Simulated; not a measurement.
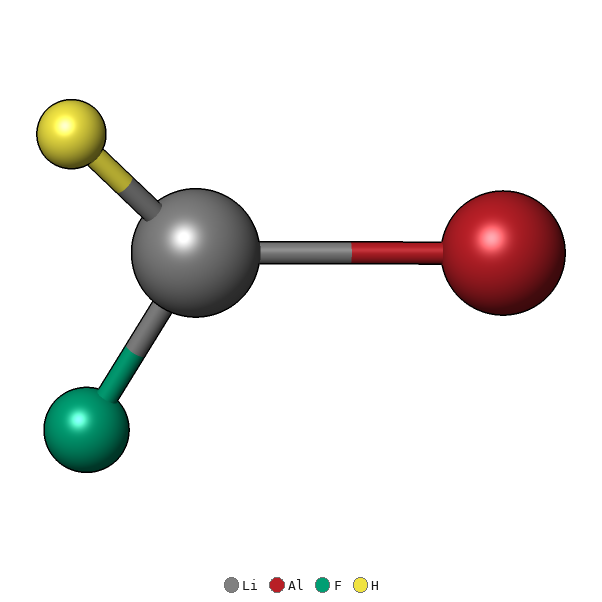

The structure as it stands in the input.

Input:

```yaml
crystal:
  periodic: [false, false, false]
  atoms:
    - {symbol: Li, position_ang: [0.171894, 0.069229, 0.083617]}
    - {symbol: Al, position_ang: [-2.224539, 0.335267, -0.978384]}
    - {symbol: F, position_ang: [0.841401, -1.680585, 0.239537]}
    - {symbol: H, position_ang: [1.262717, 1.071454, 0.661327]}
basis:
  gaussian: {orbitals: def2-SVP}
hamiltonian: {xc: pbe, dispersion: d4}
relax: {f_tol: 0.03, max_steps: 250}
```

Command:

```sh
dft run in.yaml --threads 2 --pin off --events-out ev --progress --plain --max-ram 4352MiB
```

Result (its end):

```
535 factors; their error is unknown
mean field -9525.19827308 eV, -350.0445801244 hartree, gradient 1.4e-5 eV, S^2 0.000000; 1 other end points of the search recorded, 0 dependent functions left out
the calculation of the forces begins
reference -9525.19834331 eV, -350.0445827055 hartree; 13, 13 occupied and 33, 33 virtual orbitals, 535 factors
Total energy: -9525.25190173 eV, -350.0465509408 hartree
Atom 0 at     1.143419    -0.300408     0.492162 Å, force    -0.021558     0.021662    -0.007934 eV/Å
Atom 1 at    -1.220722     0.203181    -0.535313 Å, force     0.009028     0.007162     0.004688 eV/Å
Atom 2 at    -0.124910    -1.246225    -0.161191 Å, force     0.003939    -0.011812     0.000789 eV/Å
Atom 3 at     0.253686     1.138817     0.210439 Å, force     0.008591    -0.017012     0.002457 eV/Å
Dipole moment:     0.953411    -0.259474     0.409624 e Å
```

Run time: the run behind this (4 atoms in its input) needed 9.5 s on 2 threads of Arm Neoverse V1. The host was shared, and the program was a development build.
